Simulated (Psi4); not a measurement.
## BSiH$_{2}$Cl$_{3}$: property calculation

- system: BSiH$_{2}$Cl$_{3}$
- method: PBE0/def2-TZVPP, RKS, dispersion D4 (Psi4 1.11)

The geometry was optimised with PBE0/def2-TZVP (4 decimals).

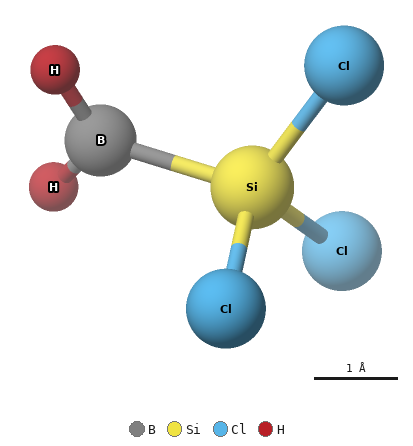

**Figure 1.** The input geometry (ball-and-stick view, seen at a tilt). Bond lengths as drawn: B–H 1.19 Å, B–Si 2.00 Å and Cl–Si 2.04 to 2.05 Å.

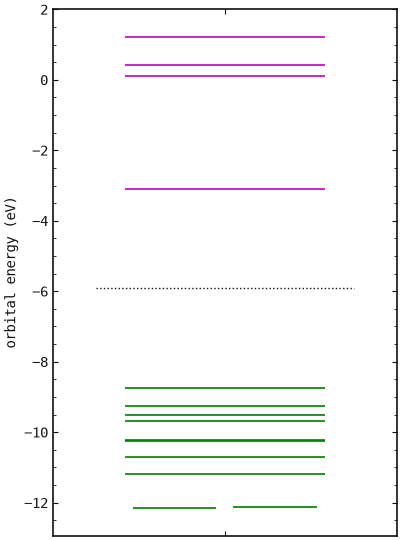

**Figure 2.** Orbital energies near the frontier; the dotted line parts filled from empty levels, and levels within 0.02 eV of each other stand side by side. Highest filled −8.73 eV, lowest empty −3.10 eV, 5.63 eV apart.

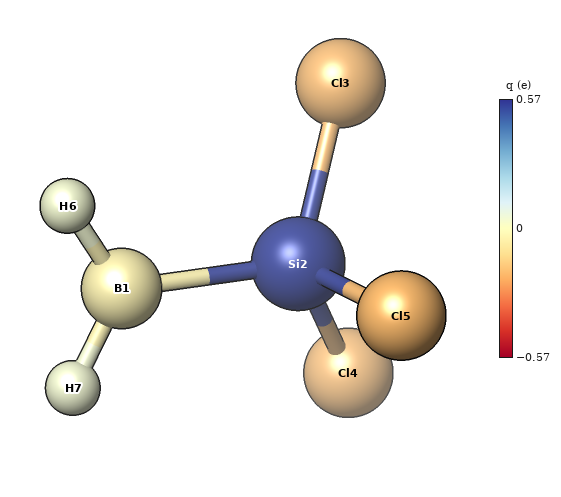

**Figure 3.** Mulliken charges, as the colour of each atom (ball-and-stick view, seen at a tilt; atoms are numbered from 1 in the order of the input). By element: B −0.04, Si +0.54, Cl −0.19 and H +0.04 e.

These pictures come from the run below.

Input (bcl3h2si.py)
```python
import psi4
from rdkit import Chem

psi4.set_memory(4400000000)
psi4.set_num_threads(2)
psi4.set_output_file('output.dat', False)

rd = Chem.SDMolSupplier('bcl3h2si.sdf', removeHs=False, sanitize=False)[0]
xyz = rd.GetConformer().GetPositions()
atoms = '\n'.join(f'{a.GetSymbol()} {x:.4f} {y:.4f} {z:.4f}' for a, (x, y, z) in zip(rd.GetAtoms(), xyz))
mol = psi4.geometry('0 1\n' + atoms + '\nsymmetry c1')

psi4.set_options({
    'basis': 'def2-TZVPP',
    'scf_type': 'df',
    'dft_radial_points': 99,
    'dft_spherical_points': 590,
})

result, w = psi4.energy('PBE0-D4', return_wfn=True)
psi4.oeprop(w, 'DIPOLE', 'MULLIKEN_CHARGES', 'LOWDIN_CHARGES', 'WIBERG_LOWDIN_INDICES')
print(f'PBE0-D4 energy: {result:.10f} Eh')
```

File bcl3h2si.sdf
```

     RDKit          3D

  7  6  0  0  0  0  0  0  0  0999 V2000
    0.2833    0.1745    1.2210 B   0  0  0  0  0  0  0  0  0  0  0  0
   -0.1822   -0.1339   -0.6969 Si  0  0  0  0  0  4  0  0  0  0  0  0
   -2.0363    0.5420   -1.2169 Cl  0  0  0  0  0  0  0  0  0  0  0  0
   -0.0580   -2.0882   -1.2723 Cl  0  0  0  0  0  0  0  0  0  0  0  0
    1.2279    0.9494   -1.7170 Cl  0  0  0  0  0  0  0  0  0  0  0  0
   -0.1760    1.1088    1.8020 H   0  0  0  0  0  0  0  0  0  0  0  0
    1.0724   -0.5367    1.7620 H   0  0  0  0  0  0  0  0  0  0  0  0
  2  1  1  0
  3  2  1  0
  4  2  1  0
  5  2  1  0
  6  1  1  0
  7  1  1  0
M  END
$$$$
```

Command:
```bash
python bcl3h2si.py
```

The program's output
```
Psi4 1.11 release

   => Loading Basis Set <=

    Name: DEF2-TZVPP
    Role: ORBITAL
    Keyword: BASIS

   => PBE0-D4(BJ,EEQ)ATM: Empirical Dispersion <=

        a1 =       0.400856
        a2 =       5.029288
       alp =      16.000000
        s6 =       1.000000
        s8 =       1.200655
        s9 =       1.000000
        ga =       3.000000
        gc =       2.000000
        wf =       6.000000

         ---------------------------------------------------------
                                   SCF
                              RKS Reference
                        2 Threads,   4196 MiB Core
         ---------------------------------------------------------

  ==> Geometry <==

    Molecular point group: c1
    Full point group: C1

    Geometry (in Angstrom), charge = 0, multiplicity = 1:

       Center              X                  Y                   Z               Mass
    ------------   -----------------  -----------------  -----------------  -----------------
         B            0.498311958251     0.326086990147     2.245950016520    11.009305360000
         SI           0.032811958251     0.017686990147     0.328050016520    27.976926534650
         CL          -1.821288041749     0.693586990147    -0.191949983480    34.968852682000
         CL           0.157011958251    -1.936613009853    -0.247349983480    34.968852682000
         CL           1.442911958251     1.100986990147    -0.692049983480    34.968852682000
         H            0.039011958251     1.260386990147     2.826950016520     1.007825032230
         H            1.287411958251    -0.385113009853     2.786950016520     1.007825032230

  Running in c1 symmetry.

  Rotational constants: A =      0.05905  B =      0.05805  C =      0.04343 [cm^-1]
  Rotational constants: A =   1770.37271  B =   1740.27387  C =   1302.14092 [MHz]
  Nuclear repulsion =  406.303477877547039

  Charge       = 0
  Multiplicity = 1
  Electrons    = 72
  Nalpha       = 36
  Nbeta        = 36

  ==> Algorithm <==

  SCF Algorithm Type is DF.
  DIIS enabled.
  MOM disabled.
  Fractional occupation disabled.
  Guess Type is SAD.
  Energy threshold   = 1.00e-06
  Density threshold  = 1.00e-06
  Integral threshold = 1.00e-12

  ==> Primary Basis <==

  Basis Set: DEF2-TZVPP
    Blend: DEF2-TZVPP
    Number of shells: 79
    Number of basis functions: 227
    Number of Cartesian functions: 258
    Spherical Harmonics?: true
    Max angular momentum: 3

  ==> DFT Potential <==

   => LibXC <=

    Version 7.1.2

   => Composite Functional: PBE0-D4BJEEQATM <=

    PBE0-d4bjeeqatm Hyb-GGA Exchange-Correlation Functional

    Deriv               =              1
    GGA                 =           TRUE
    Meta                =          FALSE

    Exchange Hybrid     =           TRUE
    MP2 Hybrid          =          FALSE

   => Exchange Functionals <=

    0.7500   Perdew, Burke & Ernzerhof

   => Exact (HF) Exchange <=

    0.2500               HF

   => Correlation Functionals <=

    1.0000   Perdew, Burke & Ernzerhof

   => LibXC Density Thresholds  <==

    XC_HYB_GGA_XC_PBEH:  1.00E-15

   => Molecular Quadrature <=

    Radial Scheme          =       TREUTLER
    Pruning Scheme         =           NONE
    Nuclear Scheme         =       TREUTLER

    Blocking Scheme        =         OCTREE
    BS radius alpha        =              1
    Pruning alpha          =              1
    Radial Points          =             99
    Spherical Points       =            590
    Total Points           =         384714
    Total Blocks           =           2843
    Max Points             =            256
    Max Functions          =            197
    Weights Tolerance      =       1.00E-15

   => Loading Basis Set <=

    Name: (DEF2-TZVPP AUX)
    Role: JKFIT
    Keyword: DF_BASIS_SCF

  ==> Integral Setup <==

  DFHelper Memory: AOs need 0.233 GiB; user supplied 1.524 GiB.
  SCF_SUBTYPE=INCORE selected. In-core MEM_DF algorithm will be used.
  Using in-core AOs.

  ==> MemDFJK: Density-Fitted J/K Matrices <==

    J tasked:                   Yes
    K tasked:                   Yes
    wK tasked:                   No
    Memory [MiB]:              1560
    Algorithm:                 Core
    Schwarz Cutoff:           1E-12
    Mask sparsity (%):       8.5971
    Fitting Condition:        1E-10

   => Auxiliary Basis Set <=

  Basis Set: (DEF2-TZVPP AUX)
    Blend: DEF2-UNIVERSAL-JKFIT
    Number of shells: 189
    Number of basis functions: 623
    Number of Cartesian functions: 749
    Spherical Harmonics?: true
    Max angular momentum: 4

  Cached 100.0% of DFT collocation blocks in 1.549 [GiB].

  Minimum eigenvalue in the overlap matrix is 9.6602488330E-04.
  Reciprocal condition number of the overlap matrix is 1.5812384955E-04.
    Using symmetric orthogonalization.

  ==> Pre-Iterations <==

  SCF Guess: Superposition of Atomic Densities via on-the-fly atomic UHF (no occupation information).

   -------------------------
    Irrep   Nso     Nmo
   -------------------------
     A        227     227
   -------------------------
    Total     227     227
   -------------------------

  ==> Iterations <==

                           Total Energy        Delta E     RMS |[F,P]|

   @DF-RKS iter SAD: -1695.43844580353402   -1.69544e+03   0.00000e+00
   @DF-RKS iter   1: -1695.61867007273872   -1.80224e-01   2.39533e-03 ADIIS/DIIS
   @DF-RKS iter   2: -1695.66218578651115   -4.35157e-02   1.61853e-03 ADIIS/DIIS
   @DF-RKS iter   3: -1695.71819143306220   -5.60056e-02   4.80492e-04 ADIIS/DIIS
   @DF-RKS iter   4: -1695.72380912550148   -5.61769e-03   8.23839e-05 DIIS
   @DF-RKS iter   5: -1695.72396329552498   -1.54170e-04   1.64465e-05 DIIS
   @DF-RKS iter   6: -1695.72396795596455   -4.66044e-06   4.90977e-06 DIIS
   @DF-RKS iter   7: -1695.72396849972779   -5.43763e-07   1.02873e-06 DIIS
   @DF-RKS iter   8: -1695.72396852572774   -2.60000e-08   2.15019e-07 DIIS
  Energy and wave function converged.

  ==> Post-Iterations <==

   Electrons on quadrature grid:
      Ntotal   =   71.9999997436 ; deviation = -2.564e-07

    Orbital Energies [Eh]
    ---------------------

    Doubly Occupied:

       1A   -101.718850     2A   -101.715480     3A   -101.715448
       4A    -66.342295     5A     -9.546186     6A     -9.542996
       7A     -9.542968     8A     -7.277712     9A     -7.274643
      10A     -7.274616    11A     -7.273217    12A     -7.272925
      13A     -7.269909    14A     -7.269880    15A     -7.269704
      16A     -7.269677    17A     -6.830436    18A     -5.414278
      19A     -3.749481    20A     -3.749291    21A     -3.745896
      22A     -0.892320    23A     -0.857337    24A     -0.855221
      25A     -0.585416    26A     -0.519114    27A     -0.446190
      28A     -0.445653    29A     -0.411028    30A     -0.393684
      31A     -0.376446    32A     -0.375248    33A     -0.356054
      34A     -0.350035    35A     -0.339957    36A     -0.320920

    Virtual:

      37A     -0.113841    38A      0.004283    39A      0.015510
      40A      0.044197    41A      0.052965    42A      0.068724
      43A      0.106035    44A      0.108072    45A      0.134474
      46A      0.139286    47A      0.146957    48A      0.174634
      49A      0.179330    50A      0.180549    51A      0.206592
      52A      0.207867    53A      0.220065    54A      0.259966
      55A      0.296371    56A      0.306132    57A      0.317670
      58A      0.338540    59A      0.349986    60A      0.351464
      61A      0.354706    62A      0.363667    63A      0.378802
      64A      0.395288    65A      0.409541    66A      0.411470
      67A      0.419415    68A      0.424439    69A      0.427376
      70A      0.434472    71A      0.478198    72A      0.522783
      73A      0.543548    74A      0.553262    75A      0.583141
      76A      0.584652    77A      0.594914    78A      0.603892
      79A      0.625166    80A      0.643877    81A      0.660959
      82A      0.662256    83A      0.680777    84A      0.700971
      85A      0.732987    86A      0.747799    87A      0.750451
      88A      0.783852    89A      0.829220    90A      0.933883
      91A      0.943811    92A      0.951252    93A      0.956373
      94A      0.979380    95A      1.031138    96A      1.064388
      97A      1.068734    98A      1.100933    99A      1.103762
     100A      1.142326   101A      1.164973   102A      1.186963
     103A      1.233533   104A      1.260177   105A      1.277143
     106A      1.278503   107A      1.292697   108A      1.351548
     109A      1.404309   110A      1.435704   111A      1.491666
     112A      1.504136   113A      1.570688   114A      1.601724
     115A      1.672575   116A      1.735314   117A      1.739021
     118A      1.747490   119A      1.759645   120A      1.763236
     121A      1.771078   122A      1.789217   123A      1.812431
     124A      1.832694   125A      1.858495   126A      1.862886
     127A      1.887543   128A      1.888526   129A      1.898618
     130A      1.919716   131A      1.921028   132A      1.933473
     133A      1.938106   134A      1.957082   135A      2.008237
     136A      2.025314   137A      2.047460   138A      2.058889
     139A      2.066568   140A      2.072193   141A      2.076346
     142A      2.076764   143A      2.077242   144A      2.091596
     145A      2.100114   146A      2.111797   147A      2.152075
     148A      2.185057   149A      2.210265   150A      2.216836
     151A      2.233975   152A      2.245103   153A      2.249076
     154A      2.253201   155A      2.262305   156A      2.267214
     157A      2.292094   158A      2.301187   159A      2.333697
     160A      2.337786   161A      2.384839   162A      2.441575
     163A      2.462114   164A      2.541554   165A      2.575920
     166A      2.583990   167A      2.607214   168A      2.667051
     169A      2.673017   170A      2.787889   171A      2.904800
     172A      2.952284   173A      2.958991   174A      3.165899
     175A      3.335540   176A      3.521184   177A      3.598275
     178A      3.635992   179A      3.863800   180A      3.920988
     181A      3.962710   182A      4.084870   183A      4.152811
     184A      4.222842   185A      4.292536   186A      4.401618
     187A      4.441824   188A      4.446721   189A      4.559558
     190A      4.681304   191A      4.797513   192A      4.804107
     193A      4.858159   194A      4.901842   195A      5.156636
     196A      6.316186   197A      6.347376   198A      6.471475
     199A      8.056265   200A      8.060068   201A      8.062104
     202A      8.084160   203A      8.087332   204A      8.090239
     205A      8.133615   206A      8.165618   207A      8.171572
     208A      8.195523   209A      8.206388   210A      8.210767
     211A      8.211769   212A      8.256919   213A      8.259833
     214A     10.602485   215A     10.765835   216A     10.782191
     217A     10.786188   218A     10.806385   219A     10.816893
     220A     10.830604   221A     11.247112   222A     11.249606
     223A     11.646290   224A     14.987927   225A     24.972510
     226A     25.042136   227A     25.171683

    Final Occupation by Irrep:
              A
    DOCC [    36 ]
    NA   [    36 ]
    NB   [    36 ]

  @DF-RKS Final Energy: -1695.72396852572774

   => Energetics <=

    Nuclear Repulsion Energy =            406.3034778775470386
    One-Electron Energy =               -3152.1046181908245671
    Two-Electron Energy =                1133.1457850016809061
    DFT Exchange-Correlation Energy =     -83.0603139072756420
    Empirical Dispersion Energy =          -0.0082993068552396
    VV10 Nonlocal Energy =                  0.0000000000000000
    Total Energy =                      -1695.7239685257277415

Computation Completed

Properties will be evaluated at   0.000000,   0.000000,   0.000000 [a0]

Properties computed using the SCF density matrix

 Multipole Moments:

 ------------------------------------------------------------------------------------
     Multipole            Electronic (a.u.)      Nuclear  (a.u.)        Total (a.u.)
 ------------------------------------------------------------------------------------

 L = 1.  Multiply by 2.5417464519 to convert [e a0] to [Debye]
 Dipole X            :         -0.8932773            0.9716235            0.0783461
 Dipole Y            :         -0.5932233            0.6399809            0.0467575
 Dipole Z            :         -3.6025323            4.1638248            0.5612925
 Magnitude           :                                                    0.5686596

 ------------------------------------------------------------------------------------

	total time  =         17 seconds =       0.28 minutes

Properties will be evaluated at   0.000000,   0.000000,   0.000000 [a0]
OEProp: No title given, name of density matrix used for the following properties is 'SCF density'

 Multipole Moments:

 ------------------------------------------------------------------------------------
     Multipole            Electronic (a.u.)      Nuclear  (a.u.)        Total (a.u.)
 ------------------------------------------------------------------------------------

 L = 1.  Multiply by 2.5417464519 to convert [e a0] to [Debye]
 Dipole X            :         -0.8932773            0.9716235            0.0783461
 Dipole Y            :         -0.5932233            0.6399809            0.0467575
 Dipole Z            :         -3.6025323            4.1638248            0.5612925
 Magnitude           :                                                    0.5686596

 ------------------------------------------------------------------------------------
  Mulliken Charges: (a.u.)
   Center  Symbol    Alpha    Beta     Spin     Total
       1     B     2.52091  2.52091  0.00000 -0.04182
       2    SI     6.72785  6.72785  0.00000  0.54430
       3    CL     8.59709  8.59709  0.00000 -0.19419
       4    CL     8.59711  8.59711  0.00000 -0.19422
       5    CL     8.59630  8.59630  0.00000 -0.19261
       6     H     0.48037  0.48037  0.00000  0.03926
       7     H     0.48036  0.48036  0.00000  0.03928

   Total alpha = 36.00000, Total beta = 36.00000, Total charge = -0.00000

  Lowdin Charges: (a.u.)
   Center  Symbol    Alpha    Beta     Spin     Total
       1     B     2.57682  2.57682  0.00000 -0.15364
       2    SI     7.35248  7.35248  0.00000 -0.70495
       3    CL     8.35605  8.35605  0.00000  0.28791
       4    CL     8.35612  8.35612  0.00000  0.28777
       5    CL     8.35151  8.35151  0.00000  0.29699
       6     H     0.50352  0.50352  0.00000 -0.00705
       7     H     0.50351  0.50351  0.00000 -0.00702

  Total alpha = 36.00000, Total beta = 36.00000, Total charge = -0.00000

  Wiberg Bond Indices using Orthogonal Lowdin Orbitals:

  Irrep: 1 Size: 7 x 7

                 1                   2                   3                   4                   5

    1     0.00000000000000     1.11516075788624     0.10669487597059     0.10694758776258     0.16909688322970
    2     1.11516075788624     0.00000000000000     1.85740648046907     1.85700805669772     1.82142011916164
    3     0.10669487597059     1.85740648046907     0.00000000000000     0.06544978342480     0.06026493978706
    4     0.10694758776258     1.85700805669772     0.06544978342480     0.00000000000000     0.06017014556283
    5     0.16909688322970     1.82142011916164     0.06026493978706     0.06017014556283     0.00000000000000
    6     0.96671988394708     0.09645168028404     0.00344362213576     0.00631874537917     0.00420291006651
    7     0.96663990943936     0.09661237838758     0.00633660958406     0.00345088528644     0.00419917393427

                 6                   7

    1     0.96671988394708     0.96663990943936
    2     0.09645168028404     0.09661237838758
    3     0.00344362213576     0.00633660958406
    4     0.00631874537917     0.00345088528644
    5     0.00420291006651     0.00419917393427
    6     0.00000000000000     0.06343700106949
    7     0.06343700106949     0.00000000000000

  Atomic Valences:

 #  #
 Irrep: 1
      1:    3.431259898235550
      2:    6.844059472886284
      3:    2.099596311371344
      4:    2.099345204113536
      5:    2.119354171742012
      6:    1.140573842882041
      7:    1.140675957701203
```

Standard output
```
PBE0-D4 energy: -1695.7239685257 Eh
```

Results in brief

- outcome: converged
- total energy: −1695.723969 hartree
- dispersion energy: −0.008299 hartree
- basis functions: 227
- HOMO: −8.73 eV
- LUMO: −3.10 eV
- dipole moment: 1.45 D
- hardware: 2 threads of Intel Xeon @ 2.50GHz (Skylake/Cascade Lake), 96 GiB of memory available, shared host
- wall time: 19 s (CPU time 55 s)
- peak memory: 2.1 GiB
